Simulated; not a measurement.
# MnB2Mo2: a trial structure relaxed, part 2 of 2

The task: take a trial cell of MnB2Mo2 to zero force and stress.

DFT PBE, scalar-relativistic, plane waves, PAW.

### 4 Relaxation on the finer mesh

The end of the coarse run is made exact in the group found at a tolerance of 0.06 Å and reduced to its primitive cell.

input.yaml

```yaml
crystal:
  lattice:
    - [4.5162818453, 0.0, 0.0]
    - [-2.2581409227, 3.9112148087, 0.0]
    - [0.0, 0.0, 4.3954150898]
  atoms:
    - { symbol: Mn, position: [0.0, 0.0, 0.5], spin: 3.45 }
    - { symbol: B, position: [0.3333333333, 0.6666666667, 0.0] }
    - { symbol: B, position: [0.6666666667, 0.3333333333, 0.0] }
    - { symbol: Mo, position: [0.3333333333, 0.6666666667, 0.5], spin: -0.15 }
    - { symbol: Mo, position: [0.6666666667, 0.3333333333, 0.5], spin: -0.15 }
basis:
  ecutwfc: 420
kpoints:
  mp_grid: { grid: [12, 12, 8] }
hamiltonian:
  xc: pbe
scf:
  occupations: { method: gaussian, width: 0.1 }
output:
  forces: true
  stress: true
  eigenvalues: true
  populations: true
  write_density: true
  write_potential: true
  elf: true
  volumetric_format: npy
magnetization:
  spin_polarized: true
relax:
  adjacent_minimum: "off"
  f_tol: 0.01
  max_steps: 80
  cell: { stress_tol: 0.05 }
```

Started as:

```console
dft run input.yaml --threads 1 --pin off --max-ram 2560MiB --backend cpu --events-out ev --progress --plain --runs-dir out
```

Output (excerpt; [...] marks lines left out):

```text
Warning: RAYON_NUM_THREADS=1 ignored (pool sized by the plan → 1); use --threads N
[...]
Pseudopotentials: kind: paw
Pseudopotential: Mn, paw, valence charge 15, recommended cutoff 420 eV (normal), Mn.paw
Pseudopotential: B, paw, valence charge 3, recommended cutoff 420 eV (normal), B.paw
Pseudopotential: Mo, paw, valence charge 14, recommended cutoff 420 eV (normal), Mo.paw
Functional definition: PBE
[...]
Crystal: 5 atoms, lattice volume = 77.641 Å³
Basis set: ecut = 420 eV, 1521 PW (Γ), exchange–correlation on 64×64×60 points (8 copies of the dense FFT grid, shifted against one another)
Bands: 32, of which v1, the nominal top of the filled ones, is band 25 counted from 1 (24 counted from 0)
Symmetry: 24 space group operations
Space group: P6/mmm (ITA 191), of the structure as read, at distance tolerance 4.3e-5 Å
[...]
--- Relaxed structure (3 steps of the walk, 3 accepted, 1 SCFs on fresh bases) ---
  F+E_penalty+E_count = -14115.48956705 eV   max|allowed force component| = 2.739e-16 eV/Å   (the final SCF, on the basis selected at the relaxed cell)
  cell:  # Å, volume = 77.8262 Å³
    - [4.521891698624324, 2.8903363697426707e-11, 0.0]
    - [-2.260945849337193, 3.9160730841561797, 0.0]
    - [0.0, 0.0, 4.3949596144337475]
  atoms:
    - { symbol: Mn, position: [-9.787742779520507e-35, -3.9392977140092594e-35, 0.5] }
    - { symbol: B, position: [0.33333333333333337, 0.6666666666666666, 0.0] }
    - { symbol: B, position: [0.6666666666666667, 0.33333333333333337, 0.0] }
    - { symbol: Mo, position: [0.33333333333333337, 0.6666666666666666, 0.5] }
    - { symbol: Mo, position: [0.6666666666666667, 0.33333333333333337, 0.5] }
--- Löwdin populations: 5 sites ---
  site symbol       q [e]    m [muB]
     0     Mn     14.2592     3.3999
     1      B      3.3583     0.0155
     2      B      3.3583     0.0155
     3     Mo     13.9178    -0.2343
     4     Mo     13.9178    -0.2343
  spilling = 0.003850 (of n_electrons = 49.000000)
```

It took 53 s on 1 thread of AMD EPYC 9R45 (Zen 5), shared host; peak memory 0.7 GiB.

Step by step:

```csv
step,E - E(step 1) (eV/cell),largest force component (eV/Å),pressure (GPa),volume (Å³)
1,0.0000,0.0000,0.28,77.64
2,-0.0001,0.0000,-0.09,77.88
3,-0.0002,0.0000,0.00,77.83
4,-0.0003,0.0000,0.00,77.83
```

Step 1 is the start. Step 4 repeats the geometry before it on a plane-wave basis chosen anew for that cell, so its energy need not be comparable with the rows above.

|  | before | after | change |
| --- | --- | --- | --- |
| a (Å) | 4.516 | 4.522 | +0.1 % |
| b (Å) | 4.516 | 4.522 | +0.1 % |
| c (Å) | 4.395 | 4.395 | 0.0 % |
| volume (Å³/atom) | 15.53 | 15.57 | +0.2 % |
| shortest distance (Å) | 2.198 | 2.197 | 0.0 % |
| space group (0.01 Å) | P6/mmm | P6/mmm | same |

Forces and stress were held to the start's 24 operations: a distortion of lower symmetry was not tested.

By site:

| atom | moment in the atom's sphere (μB) | Löwdin electrons |
| --- | --- | --- |
| Mn1 | 3.15 | 14.26 |
| B2 | 0.01 | 3.36 |
| B3 | 0.01 | 3.36 |
| Mo4 | -0.13 | 13.92 |
| Mo5 | -0.13 | 13.92 |

The Löwdin counts miss 0.19 of the 49 electrons, which the atomic orbitals do not span, so they are no charges.

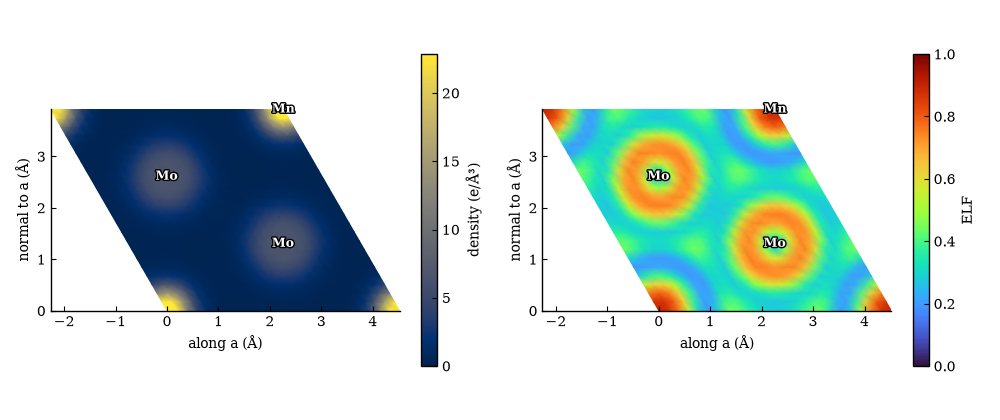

Density (left) and ELF (right) in a lattice plane of the grid's cell (edges 4.52 and 4.52 Å, at 0.500 of the third edge), which holds Mn and Mo. Only atoms in the plane are labelled; the density scale stops at 22.86 e/Å³. Both are smooth fields of the valence electrons: close to the nuclei they are not physical.

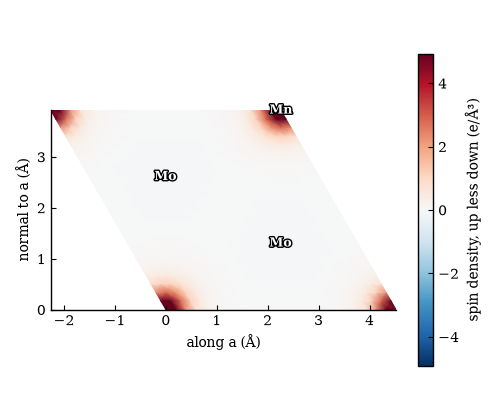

Spin density in a lattice plane of the grid's cell (edges 4.52 and 4.52 Å, at 0.500 of the third edge), which holds Mn and Mo.

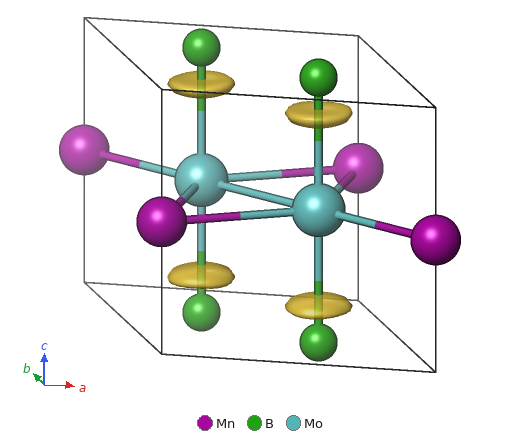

Surface of ELF = 0.82, drawn in one cell.

Maxima of ELF outside the ion cores: 0.88 in the shell around B, 0.6 Å from B.

### 5 Changed: starting moments, xc_grid 4

input.yaml

```yaml
crystal:
  lattice:
    - [4.5218916986, 0.0, 0.0]
    - [-2.2609458493, 3.9160730842, 0.0]
    - [0.0, 0.0, 4.3949596144]
  atoms:
    - { symbol: Mn, position: [0.0, 0.0, 0.5], spin: 0.2 }
    - { symbol: B, position: [0.3333333333, 0.6666666667, 0.0], spin: 0.2 }
    - { symbol: B, position: [0.6666666667, 0.3333333333, 0.0], spin: 0.2 }
    - { symbol: Mo, position: [0.3333333333, 0.6666666667, 0.5], spin: 0.2 }
    - { symbol: Mo, position: [0.6666666667, 0.3333333333, 0.5], spin: 0.2 }
basis:
  ecutwfc: 420
  xc_grid: 4
kpoints:
  mp_grid: { grid: [12, 12, 8] }
hamiltonian:
  xc: pbe
scf:
  occupations: { method: gaussian, width: 0.1 }
output:
  forces: true
  eigenvalues: true
  stress: true
magnetization:
  spin_polarized: true
```

Started as:

```console
dft run input.yaml --threads 1 --pin off --max-ram 2560MiB --backend cpu --events-out ev --progress --plain --runs-dir out
```

Output:

```text
Warning: RAYON_NUM_THREADS=1 ignored (pool sized by the plan → 1); use --threads N
[... 10 set-up lines as earlier in the session ...]
Crystal: 5 atoms, lattice volume = 77.826 Å³
Basis set: ecut = 420 eV, 1521 PW (Γ), exchange–correlation on 128×128×120 points (64 copies of the dense FFT grid, shifted against one another)
Bands: 30, of which v1, the nominal top of the filled ones, is band 25 counted from 1 (24 counted from 0)
[... 2 set-up lines as earlier in the session ...]
Magnetic group: BNS 191.233 (UNI 1463), of the structure as read, at distance tolerance 4.3e-5 Å
k-points: 95 of 1152
[... 8 set-up lines as earlier in the session ...]
Starting moments: Σ|m| = 1 μB on 5 of 5 sites
[... 2 set-up lines as earlier in the session ...]
SCF iter   1: F=—  HF=-14115.186489 eV  |F-HF|=—  |Δ(HF+E_count)|=         —  Δρ=1.43e-1 (↑1.43e-1 ↓9.55e-2)  dr2=1.12e1  dr2_m=8.75e0  M=2.729 μB ∫|m|=2.959 μB  β_m=0.30  ethr=3.10e-3  ⟨swp⟩=5.2  Hψ=19861  notcnv=0
Mixer restart at iter 1: flushing history
preconditioner: auto → Kerker (q_TF=auto, 2.526 Å⁻¹)  [metal: Δε(μ)=0.004 eV  Ē_g=4.260 eV  σ=0.100 eV  W_gap=0.02  n_scr=20 (ndim 8)  ℏωp=21.0 eV  f_vac=0.000  D(μ)=4.85/eV (n_scr^D=58)]
spin=Collinear: Kerker preconditioning applied to the charge; magnetization (m = ρ↑ − ρ↓) channel mixes plain (no charge-response kernel on spin).
SCF iter   2: F=—  HF=-14115.392170 eV  |F-HF|=—  |Δ(HF+E_count)|=   2.06e-1  Δρ=8.75e-2 (↑8.75e-2 ↓7.14e-2)  dr2=3.92e0  dr2_m=3.88e0  M=2.655 μB ∫|m|=2.966 μB  β_m=0.56  ethr=3.10e-3  ⟨swp⟩=3.1  Hψ=11444  notcnv=0  defer=123
SCF iter   3: F=—  HF=-14115.544251 eV  |F-HF|=—  |Δ(HF+E_count)|=   1.52e-1  Δρ=4.09e-2 (↑4.09e-2 ↓1.99e-2)  dr2=6.90e-1  dr2_m=6.18e-1  M=2.952 μB ∫|m|=3.436 μB  β_m=0.59  ethr=3.10e-3  ⟨swp⟩=3.2  Hψ=12445  notcnv=0  defer=118
SCF iter   4: F=—  HF=-14115.396348 eV  |F-HF|=—  |Δ(HF+E_count)|=   1.48e-1  Δρ=1.50e-2 (↑4.71e-3 ↓1.50e-2)  dr2=2.32e-1  dr2_m=5.10e-2  M=2.921 μB ∫|m|=3.641 μB  β_m=0.80  ethr=1.41e-3  ⟨swp⟩=2.8  Hψ=9520  notcnv=0  defer=109
SCF iter   5: F=—  HF=-14115.481088 eV  |F-HF|=—  |Δ(HF+E_count)|=   8.47e-2  Δρ=4.55e-3 (↑4.55e-3 ↓2.92e-3)  dr2=6.05e-2  dr2_m=3.35e-3  M=2.991 μB ∫|m|=3.904 μB  β_m=0.85  ethr=4.74e-4  ⟨swp⟩=2.3  Hψ=10079  notcnv=0  defer=111
SCF iter   6: F=—  HF=-14115.488728 eV  |F-HF|=—  |Δ(HF+E_count)|=   7.64e-3  Δρ=1.69e-3 (↑7.85e-4 ↓1.69e-3)  dr2=7.69e-3  dr2_m=5.52e-4  M=2.981 μB ∫|m|=3.870 μB  β_m=0.92  ethr=1.24e-4  ⟨swp⟩=2.2  Hψ=9231  notcnv=0  defer=111
SCF iter   7: F=—  HF=-14115.488713 eV  |F-HF|=—  |Δ(HF+E_count)|=   1.54e-5  Δρ=1.14e-3 (↑4.46e-4 ↓1.14e-3)  dr2=2.30e-3  dr2_m=1.10e-4  M=2.979 μB ∫|m|=3.885 μB  β_m=0.96  ethr=1.57e-5  ⟨swp⟩=2.0  Hψ=7899  notcnv=0  defer=110
SCF iter   8: F=—  HF=-14115.489372 eV  |F-HF|=—  |Δ(HF+E_count)|=   6.59e-4  Δρ=3.02e-4 (↑2.04e-4 ↓3.02e-4)  dr2=2.63e-4  dr2_m=1.61e-5  M=2.971 μB ∫|m|=3.883 μB  β_m=0.98  ethr=4.69e-6  ⟨swp⟩=2.0  Hψ=7508  notcnv=0  defer=110
SCF iter   9: F=—  HF=-14115.489510 eV  |F-HF|=—  |Δ(HF+E_count)|=   1.38e-4  Δρ=2.19e-4 (↑2.19e-4 ↓1.20e-4)  dr2=3.57e-5  dr2_m=1.62e-5  M=2.967 μB ∫|m|=3.884 μB  β_m=0.99  ethr=5.38e-7  ⟨swp⟩=2.0  Hψ=8107  notcnv=0  defer=110
SCF iter  10: F=—  HF=-14115.489569 eV  |F-HF|=—  |Δ(HF+E_count)|=   5.87e-5  Δρ=4.01e-5 (↑4.01e-5 ↓3.59e-5)  dr2=4.83e-6  dr2_m=1.87e-7  M=2.968 μB ∫|m|=3.883 μB  β_m=1.00  ethr=7.29e-8  ⟨swp⟩=2.0  Hψ=8407  notcnv=0  defer=110
SCF iter  11: F=—  HF=-14115.489569 eV  |F-HF|=—  |Δ(HF+E_count)|=   5.68e-7  Δρ=1.26e-5 (↑1.26e-5 ↓8.03e-6)  dr2=8.19e-8  dr2_m=6.53e-8  M=2.967 μB ∫|m|=3.882 μB  β_m=1.00  ethr=9.86e-9  ⟨swp⟩=2.0  Hψ=8020  notcnv=0  defer=110
SCF iter  12: F=-14115.489569 eV  HF=-14115.489569 eV  |F-HF|=1.91e-8  |Δ(HF+E_count)|=   7.85e-8  Δρ=3.64e-6 (↑1.54e-6 ↓3.64e-6)  dr2=2.48e-8  dr2_m=1.05e-9  M=2.968 μB ∫|m|=3.882 μB  ethr=1.67e-10  ⟨swp⟩=4.7  Hψ=22903  notcnv=0
SCF 1 converged in 12 iterations: F = -14115.489569 eV  dr2 = 2.48e-8
SCF converged after 12 iterations
Magnetization: 2.9675 μB (25.9838 up, 23.0162 down)
Absolute magnetization: 3.8823 μB (∫|ρ↑−ρ↓|, with the PAW one-centre terms)
Spin contamination: 0.4835 ħ² per cell (⟨S²⟩ above its minimum at these occupations)
Per-site moments (μB) at R_I (Å): [(3.15475868753618, 1.0769200981480653), (0.014556204299400705, 0.90646042047), (0.014556204299400756, 0.90646042047), (-0.1341521822659399, 0.90646042047), (-0.13415218226594022, 0.90646042047)]
Free energy (F): -14115.489569 eV
Harris-Foulkes:  -14115.489569 eV  (|F-HF|=1.91e-8)
Internal energy: -14115.465638 eV  (E = F + TS)
E sigma→0 (E₀):  -14115.477604 eV
Entropy (-TS):   -0.023932 eV (-4.786 meV/atom)
Fermi energy:    11.953896 eV
--- Per-component energies (eV) ---
  E_band       = -589.815112
  E_kinetic    = 1263.274448
  E_local      = -5383.000237  (includes V_loc(G=0)·N_el)
  E_nonlocal   = 562.575829
  E_hartree    = 2116.402274
  E_xc         = -536.859214
  E_vxc        = -669.123084  (∫ρ·V_xc dr)
  E_paw        = -7862.574316  (= ΣΔE_a)
  E_vpaw       = -596.343893  (= ΣTr[D̂ρ^β])
  E_aug_tail   = 0.000060  (compensation charges beyond the density's cutoff)
  E_ewald      = -4275.284482
  E_smearing   = -0.023932  (= −TS)
  E_closure    = -0.000000  (closes the sum)
  Σ components = -14115.489569   (vs F -14115.489569, Δ=0.00e0)
--- Forces (eV/Å), atoms counted from 1 ---
  atom   1  Mn     0.00000000     0.00000000     0.00000000
  atom   2  B     -0.00000000     0.00000000     0.00000000
  atom   3  B      0.00000000     0.00000000     0.00000000
  atom   4  Mo     0.00000000    -0.00000000     0.00000000
  atom   5  Mo    -0.00000000     0.00000000     0.00000000
  max |Σ_I F_I| component: 5.55e-17 eV/Å
--- Stress (GPa, compression-positive) ---
        0.001250      -0.000000       0.000000
       -0.000000       0.001250       0.000000
        0.000000       0.000000      -0.000467
  P = ⅓ Tr σ = 0.0007 GPa (0.007 kbar)
--- Band table (eV; the first three rows and the last of 190) ---
  k-point 0 ↑: bands = ["-68.7861", "-48.6333", "-48.3574", "-37.7939", "-37.4128", "-37.4128", "-23.0754", "-23.0754", "-22.8308", "-22.5835", "-22.1619", "-22.1619", "3.0770", "7.1410", "7.8175", "9.5772", "9.5772", "9.6609", "9.6609", "10.2288", "10.3105", "10.3105", "10.6343", "10.6343", "10.8993", "10.9427", "10.9427", "12.6597", "12.6597", "13.7972"]
  k-point 1 ↑: bands = ["-68.7861", "-48.6333", "-48.3574", "-37.7939", "-37.4128", "-37.4128", "-23.0752", "-23.0752", "-22.8312", "-22.5833", "-22.1618", "-22.1618", "3.2207", "7.1225", "7.9583", "9.5261", "9.5261", "9.5763", "9.5763", "10.1794", "10.1794", "10.2315", "10.3570", "10.3615", "10.3615", "11.3431", "11.3431", "12.9860", "12.9860", "13.5573"]
  k-point 2 ↑: bands = ["-68.7861", "-48.6334", "-48.3575", "-37.7940", "-37.4128", "-37.4128", "-23.0749", "-23.0749", "-22.8320", "-22.5829", "-22.1616", "-22.1616", "3.6333", "7.0379", "8.3767", "9.1486", "9.2522", "9.2522", "9.4206", "9.4206", "9.9331", "9.9331", "10.3734", "10.4686", "10.4686", "11.5695", "11.5695", "12.6294", "13.1645", "13.1645"]
  k-point 94 ↓: bands = ["-65.3510", "-48.6214", "-48.6214", "-34.3183", "-34.3183", "-33.8741", "-23.3523", "-22.8171", "-22.8171", "-22.7695", "-22.7695", "-22.1837", "6.1547", "6.1547", "7.4165", "8.0556", "8.6055", "8.6055", "9.0243", "9.0243", "11.1449", "11.1449", "12.6269", "12.6269", "13.0468", "13.4494", "13.6032", "13.7790", "13.7790", "14.2272"]
```

Wall time 13 s (1 thread of AMD EPYC 9R45 (Zen 5), shared host); peak memory 0.74 GiB.

| run | ending | energy change | pressure (GPa) | gap (eV) | abs. moment (μB) | force (eV/Å) | cycles | time |
| --- | --- | --- | --- | --- | --- | --- | --- | --- |
| step 4 | converged | 0 | 0.0 | 0.00 | 3.88 | 0.00 | - | 53 s |
| variant | converged | 0.0 meV/atom | 0.0 | 0.00 | 3.88 | 0.00 | 12 | 13 s |

Changing the spin start and numerical grids leaves the energy as it was (0.0 meV/atom).

### 6 What came out

What follows sums up all 2 parts. Changes of volume or cell count from the first structure of part 1.

| quantity | value |
| --- | --- |
| symmetry at the end (tolerance 0.05 Å) | space group P6/mmm (No. 191) |
| conventional cell | a = 4.522 Å, b = 4.522 Å, c = 4.395 Å, α = 90.00°, β = 90.00°, γ = 120.00° |
| volume | 15.57 Å³/atom |
| energy over the elements | +1.45 eV/atom |
| gap on the mesh | none (metal) |
| total moment | 2.97 μB/cell |

In words: The space group P6/mmm (No. 191) is kept, and the volume per atom grows by 9.0 % from the first guess. With a positive formation energy it can't be a ground state. No finished test with a distortion of lower symmetry is shown, so the end may be a saddle point. Other magnetic orders were not searched.
